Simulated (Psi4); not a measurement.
## Single-point calculation, with input and output: C4H5N (charge +1)

C4H5N (trans-Crotononitrile), charge +1, multiplicity 2, computed with DSD-PBEP86/cc-pVDZ, UKS (Psi4 1.11).

The geometry is that of the parent species in another charge or spin state. The geometry comes from this level: PBE0-D4/def2-TZVP.

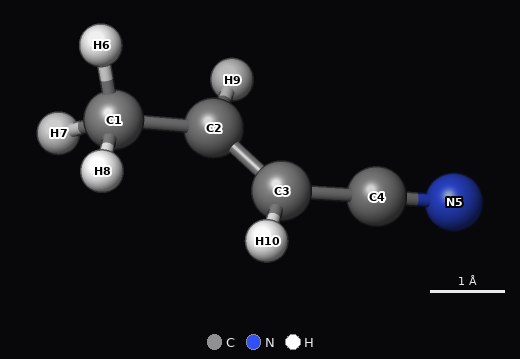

The input geometry (ball-and-stick view, seen at a tilt; atoms are numbered from 1 in the order of the input). Bond lengths as drawn: C–C 1.33 to 1.48 Å, C–H 1.09 Å and C–N 1.15 Å.

**The input (input.json)**
```
{
  "schema_name": "qcschema_input",
  "schema_version": 1,
  "molecule": {
    "schema_name": "qcschema_molecule",
    "schema_version": 2,
    "symbols": ["C", "C", "C", "C", "N", "H", "H", "H", "H", "H"],
    "geometry": [-1.26955581, -2.46577134, 0.86883938, -0.74604498, 0.20981629, 0.22213731, 1.44890971, 1.05161369, -0.68538477, 1.87098004, 3.63541732, -1.28055401, 2.24992682, 5.72250645, -1.77420717, -1.80143812, -2.63911592, 2.85983593, -2.87183569, -3.17628946, -0.22884583, 0.36042746, -3.67661335, 0.51457242, -2.26530919, 1.56104606, 0.5140433, 3.02395864, -0.22264753, -1.01041766],
    "molecular_charge": 1,
    "molecular_multiplicity": 2,
    "fix_symmetry": "c1"
  },
  "driver": "energy",
  "model": {
    "method": "dsd-pbep86",
    "basis": "cc-pVDZ"
  },
  "keywords": {
    "reference": "uks",
    "puream": true,
    "e_convergence": 1e-09,
    "d_convergence": 1e-08,
    "scf_type": "pk",
    "dft_radial_points": 99,
    "dft_spherical_points": 590,
    "num_frozen_docc": 5,
    "maxiter": 100
  }
}
```

Machine: 1 thread of Intel Xeon (Granite Rapids), 12 GiB of memory available, shared host.

Launched with:
```bash
psi4 --qcschema input.json -n 1 --memory 1600MB
```

**What the program printed**
```
Psi4 1.11 release

   => Loading Basis Set <=

    Name: CC-PVDZ
    Role: ORBITAL
    Keyword: BASIS

         ---------------------------------------------------------
                                   SCF
                              UKS Reference
                        1 Threads,   1525 MiB Core
         ---------------------------------------------------------

  ==> Geometry <==

    Molecular point group: c1
    Full point group: C1

    Geometry (in Bohr), charge = 1, multiplicity = 2:

       Center              X                  Y                   Z               Mass
    ------------   -----------------  -----------------  -----------------  -----------------
         C           -1.919524802993    -3.973600312610     1.356203780999    12.000000000000
         C           -1.396013972993    -1.298012682610     0.709501710999    12.000000000000
         C            0.798940717007    -0.456215282610    -0.198020369001    12.000000000000
         C            1.221011047007     2.127588347390    -0.793189609001    12.000000000000
         N            1.599957827007     4.214677477390    -1.286842769001    14.003074004430
         H           -2.451407112993    -4.146944892610     3.347200330999     1.007825032230
         H           -3.521804682993    -4.684118432610     0.258518570999     1.007825032230
         H           -0.289541532993    -5.184442322610     1.001936820999     1.007825032230
         H           -2.915278182993     0.053217087390     1.001407700999     1.007825032230
         H            2.373989647007    -1.730476502610    -0.523053259001     1.007825032230

  Running in c1 symmetry.

  Rotational constants: A =      1.29209  B =      0.07732  C =      0.07394 [cm^-1]
  Rotational constants: A =  38735.85622  B =   2317.90862  C =   2216.74987 [MHz]
  Nuclear repulsion =  139.093482992565214

  Charge       = 1
  Multiplicity = 2
  Electrons    = 35
  Nalpha       = 18
  Nbeta        = 17

  ==> Algorithm <==

  SCF Algorithm Type is PK.
  DIIS enabled.
  MOM disabled.
  Fractional occupation disabled.
  Guess Type is SAD.
  Energy threshold   = 1.00e-09
  Density threshold  = 1.00e-08
  Integral threshold = 1.00e-12

  ==> Primary Basis <==

  Basis Set: CC-PVDZ
    Blend: CC-PVDZ
    Number of shells: 45
    Number of basis functions: 95
    Number of Cartesian functions: 100
    Spherical Harmonics?: true
    Max angular momentum: 2

  ==> DFT Potential <==

   => LibXC <=

    Version 7.1.2

   => Composite Functional: DSD-PBEP86 <=

    DSD-PBEP86 SCS Double Hybrid XC Functional (not dispersion corrected)

    Deriv               =              1
    GGA                 =           TRUE
    Meta                =          FALSE

    Exchange Hybrid     =           TRUE
    MP2 Hybrid          =           TRUE

   => Exchange Functionals <=

    0.2800     XC_GGA_X_PBE

   => Exact (HF) Exchange <=

    0.7200               HF

   => Correlation Functionals <=

    0.4400     XC_GGA_C_P86

   => MP2 Correlation <=

    MP2 SCS Hybrid      =           TRUE
    MP2 OS Alpha        =       0.510000
    MP2 SS Alpha        =       0.360000

   => LibXC Density Thresholds  <==

    XC_GGA_C_P86:  1.00E-15
    XC_GGA_X_PBE:  1.00E-15

   => Molecular Quadrature <=

    Radial Scheme          =       TREUTLER
    Pruning Scheme         =           NONE
    Nuclear Scheme         =       TREUTLER

    Blocking Scheme        =         OCTREE
    BS radius alpha        =              1
    Pruning alpha          =              1
    Radial Points          =             99
    Spherical Points       =            590
    Total Points           =         548877
    Total Blocks           =           3896
    Max Points             =            256
    Max Functions          =             95
    Weights Tolerance      =       1.00E-15

  ==> Integral Setup <==

  Using in-core PK algorithm.
   Calculation information:
      Number of atoms:                  10
      Number of AO shells:              45
      Number of primitives:            135
      Number of atomic orbitals:       100
      Number of basis functions:        95

      Integral cutoff                 1.00e-12
      Number of threads:                 1

  Performing in-core PK
  Using 20798160 doubles for integral storage.
  We computed 491095 shell quartets total.
  Whereas there are 536130 unique shell quartets.

  ==> DiskJK: Disk-Based J/K Matrices <==

    J tasked:                  Yes
    K tasked:                  Yes
    wK tasked:                  No
    Memory [MiB]:              621
    Schwarz Cutoff:          1E-12

  Cached 33.3% of DFT collocation blocks in 0.420 [GiB].

  Minimum eigenvalue in the overlap matrix is 1.6766045989E-03.
  Reciprocal condition number of the overlap matrix is 3.0871337527E-04.
    Using symmetric orthogonalization.

  ==> Pre-Iterations <==

  SCF Guess: Superposition of Atomic Densities via on-the-fly atomic UHF (no occupation information).

   -------------------------
    Irrep   Nso     Nmo
   -------------------------
     A         95      95
   -------------------------
    Total      95      95
   -------------------------

  ==> Iterations <==

                        Total Energy        Delta E     RMS |[F,P]|

   @UKS iter SAD:  -208.36862750420502   -2.08369e+02   0.00000e+00
   @UKS iter   1:  -208.89759898627972   -5.28971e-01   4.13272e-03 ADIIS/DIIS
   @UKS iter   2:  -208.92251390993462   -2.49149e-02   4.16833e-03 ADIIS/DIIS
   @UKS iter   3:  -208.99245112876758   -6.99372e-02   8.15323e-04 ADIIS/DIIS
   @UKS iter   4:  -208.99673188942302   -4.28076e-03   3.06841e-04 ADIIS/DIIS
   @UKS iter   5:  -208.99797349451907   -1.24161e-03   1.40017e-04 ADIIS/DIIS
   @UKS iter   6:  -208.99849130590295   -5.17811e-04   9.48804e-05 DIIS
   @UKS iter   7:  -208.99882505382394   -3.33748e-04   5.80212e-05 DIIS
   @UKS iter   8:  -208.99900776986755   -1.82716e-04   3.35910e-05 DIIS
   @UKS iter   9:  -208.99906674847031   -5.89786e-05   2.00692e-05 DIIS
   @UKS iter  10:  -208.99908607467717   -1.93262e-05   1.05812e-05 DIIS
   @UKS iter  11:  -208.99909095334414   -4.87867e-06   5.36043e-06 DIIS
   @UKS iter  12:  -208.99909200786681   -1.05452e-06   3.05456e-06 DIIS
   @UKS iter  13:  -208.99909239897019   -3.91103e-07   1.95513e-06 DIIS
   @UKS iter  14:  -208.99909251823235   -1.19262e-07   8.48346e-07 DIIS
   @UKS iter  15:  -208.99909255121011   -3.29778e-08   5.09250e-07 DIIS
   @UKS iter  16:  -208.99909256071652   -9.50641e-09   2.21051e-07 DIIS
   @UKS iter  17:  -208.99909256168374   -9.67219e-10   8.77814e-08 DIIS
   @UKS iter  18:  -208.99909256186493   -1.81188e-10   3.81471e-08 DIIS
   @UKS iter  19:  -208.99909256190159   -3.66640e-11   1.95368e-08 DIIS
   @UKS iter  20:  -208.99909256191094   -9.35074e-12   7.46116e-09 DIIS
  Energy and wave function converged.

  ==> Post-Iterations <==

   Electrons on quadrature grid:
      Nalpha   =   17.9999993467 ; deviation = -6.533e-07
      Nbeta    =   16.9999993469 ; deviation = -6.531e-07
      Ntotal   =   34.9999986936 ; deviation = -1.306e-06

   @Spin Contamination Metric:   7.626085887E-02
   @S^2 Expected:                7.500000000E-01
   @S^2 Observed:                8.262608589E-01
   @S   Expected:                5.000000000E-01
   @S   Observed:                5.000000000E-01

    Orbital Energies [Eh]
    ---------------------

    Alpha Occupied:

       1A    -15.410582     2A    -11.206896     3A    -11.203023
       4A    -11.150834     5A    -11.092702     6A     -1.390747
       7A     -1.310658     8A     -1.147015     9A     -1.009993
      10A     -0.931321    11A     -0.833783    12A     -0.777109
      13A     -0.761119    14A     -0.731276    15A     -0.724949
      16A     -0.711221    17A     -0.674517    18A     -0.638727

    Alpha Virtual:

      19A     -0.223921    20A     -0.098096    21A     -0.046409
      22A     -0.034860    23A     -0.018139    24A     -0.000535
      25A      0.031334    26A      0.039113    27A      0.085113
      28A      0.145208    29A      0.168103    30A      0.214869
      31A      0.302025    32A      0.324537    33A      0.363968
      34A      0.374585    35A      0.399357    36A      0.420604
      37A      0.440132    38A      0.472204    39A      0.484793
      40A      0.514271    41A      0.559332    42A      0.581052
      43A      0.588951    44A      0.600911    45A      0.602191
      46A      0.638563    47A      0.661375    48A      0.737752
      49A      0.794596    50A      0.797374    51A      0.838166
      52A      0.851022    53A      0.862642    54A      0.941357
      55A      0.968432    56A      1.017663    57A      1.048215
      58A      1.107548    59A      1.123327    60A      1.227012
      61A      1.235647    62A      1.345268    63A      1.368153
      64A      1.429804    65A      1.450955    66A      1.461046
      67A      1.513024    68A      1.547027    69A      1.584824
      70A      1.609550    71A      1.624375    72A      1.644299
      73A      1.672441    74A      1.695304    75A      1.735254
      76A      1.752254    77A      1.863512    78A      1.894590
      79A      1.941923    80A      1.968686    81A      1.994644
      82A      2.025133    83A      2.153920    84A      2.186004
      85A      2.216091    86A      2.237669    87A      2.421170
      88A      2.463973    89A      2.496923    90A      2.577528
      91A      2.585209    92A      2.734188    93A      2.822470
      94A      2.906947    95A      3.024092

    Beta Occupied:

       1A    -15.395439     2A    -11.200649     3A    -11.194504
       4A    -11.157749     5A    -11.093008     6A     -1.355018
       7A     -1.269890     8A     -1.139346     9A     -1.000785
      10A     -0.925175    11A     -0.829282    12A     -0.752655
      13A     -0.738201    14A     -0.712284    15A     -0.709170
      16A     -0.661534    17A     -0.660597

    Beta Virtual:

      18A     -0.352353    19A     -0.150186    20A     -0.093015
      21A     -0.045076    22A     -0.031550    23A      0.001735
      24A      0.025783    25A      0.037363    26A      0.040922
      27A      0.089195    28A      0.148336    29A      0.168969
      30A      0.219655    31A      0.326756    32A      0.339938
      33A      0.365859    34A      0.385328    35A      0.396139
      36A      0.431721    37A      0.467043    38A      0.473660
      39A      0.502688    40A      0.517140    41A      0.561462
      42A      0.586641    43A      0.591966    44A      0.606836
      45A      0.610692    46A      0.643441    47A      0.667008
      48A      0.763783    49A      0.805761    50A      0.831039
      51A      0.839686    52A      0.864090    53A      0.871580
      54A      0.956691    55A      0.973241    56A      1.026624
      57A      1.045045    58A      1.108402    59A      1.126345
      60A      1.229068    61A      1.251725    62A      1.352822
      63A      1.371429    64A      1.434640    65A      1.463773
      66A      1.467448    67A      1.525461    68A      1.554440
      69A      1.592566    70A      1.620540    71A      1.629621
      72A      1.647998    73A      1.677471    74A      1.708948
      75A      1.742425    76A      1.777082    77A      1.898404
      78A      1.923119    79A      1.951334    80A      1.982308
      81A      2.002026    82A      2.031485    83A      2.156138
      84A      2.190410    85A      2.221723    86A      2.240312
      87A      2.423509    88A      2.470252    89A      2.500786
      90A      2.579784    91A      2.604184    92A      2.741231
      93A      2.829724    94A      2.911799    95A      3.028461

    Final Occupation by Irrep:
              A
    DOCC [    17 ]
    SOCC [     1 ]
    NA   [    18 ]
    NB   [    17 ]

  @UKS Final Energy:  -208.99909256191094

   => Energetics <=

    Nuclear Repulsion Energy =            139.0934829925652139
    One-Electron Energy =                -547.5491730545764995
    Two-Electron Energy =                 208.0230176225138905
    DFT Exchange-Correlation Energy =      -8.5664201224135397
    Empirical Dispersion Energy =           0.0000000000000000
    VV10 Nonlocal Energy =                  0.0000000000000000
    Total Energy =                       -208.9990925619109419

  UHF NO Occupations:
  HONO-2 :   16  A 1.9959001
  HONO-1 :   17  A 1.9671748
  HONO-0 :   18  A 1.0000000
  LUNO+0 :   19  A 0.0328252
  LUNO+1 :   20  A 0.0040999
  LUNO+2 :   21  A 0.0005234
  LUNO+3 :   22  A 0.0003860

Computation Completed

Properties will be evaluated at   0.000000,   0.000000,   0.000000 [a0]

Properties computed using the SCF density matrix

 Multipole Moments:

 ------------------------------------------------------------------------------------
     Multipole            Electronic (a.u.)      Nuclear  (a.u.)        Total (a.u.)
 ------------------------------------------------------------------------------------

 L = 1.  Multiply by 2.5417464519 to convert [e a0] to [Debye]
 Dipole X            :          2.6745997           -3.3778591           -0.7032594
 Dipole Y            :          6.0009184           -7.7914623           -1.7905439
 Dipole Z            :         -1.9703145            2.5250839            0.5547693
 Magnitude           :                                                    2.0020964

 ------------------------------------------------------------------------------------

	total time  =         32 seconds =       0.53 minutes

   => Loading Basis Set <=

    Name: (CC-PVDZ AUX)
    Role: RIFIT
    Keyword: DF_BASIS_MP2

	 --------------------------------------------------------
	                          DF-MP2
	      2nd-Order Density-Fitted Moller-Plesset Theory
	              UMP2 Wavefunction,   1 Threads

	 --------------------------------------------------------

	 --------------------------------------------------------
	                 NBF =    95, NAUX =   350
	 --------------------------------------------------------
	   CLASS    FOCC     OCC    AOCC    AVIR     VIR    FVIR
	   ALPHA       5      18      13      77      77       0
	    BETA       5      17      12      78      78       0
	 --------------------------------------------------------

	-----------------------------------------------------------
	 ==================> DF-MP2 Energies <====================
	-----------------------------------------------------------
	 Reference Energy          =    -208.9990925619109419 [Eh]
	 Singles Energy            =      -0.0000000000000000 [Eh]
	 Same-Spin Energy          =      -0.1789804709343210 [Eh]
	 Opposite-Spin Energy      =      -0.5310872650842369 [Eh]
	 Correlation Energy        =      -0.7100677360185579 [Eh]
	 Total Energy              =    -209.7091602979294862 [Eh]
	-----------------------------------------------------------
	 ================> DF-SCS-MP2 Energies <==================
	-----------------------------------------------------------
	 SCS Same-Spin Scale       =       0.3600000000000000 [-]
	 SCS Opposite-Spin Scale   =       0.5100000000000000 [-]
	 SCS Same-Spin Energy      =      -0.0644329695363555 [Eh]
	 SCS Opposite-Spin Energy  =      -0.2708545051929608 [Eh]
	 SCS Correlation Energy    =      -0.6969648750791912 [Eh]
	 SCS Total Energy          =    -209.6960574369901451 [Eh]
	-----------------------------------------------------------

    DSD-PBEP86 Energy Summary
    -------------------------
    DFT Reference Energy                  =  -208.9990925619109419
    Scaled MP2 Correlation                =    -0.3352874747293163
    @Final double-hybrid DFT total energy =  -209.3343800366402547

	total time  =          0 seconds =       0.00 minutes

    Psi4 run time: 0:00:31.82
```

**Summary**

- outcome: converged
- total energy: −209.334380 hartree
- SCF energy: −208.999093 hartree
- basis functions: 95
- ⟨S²⟩: 0.826
- wall time: 33 s
- peak memory: 0.87 GiB
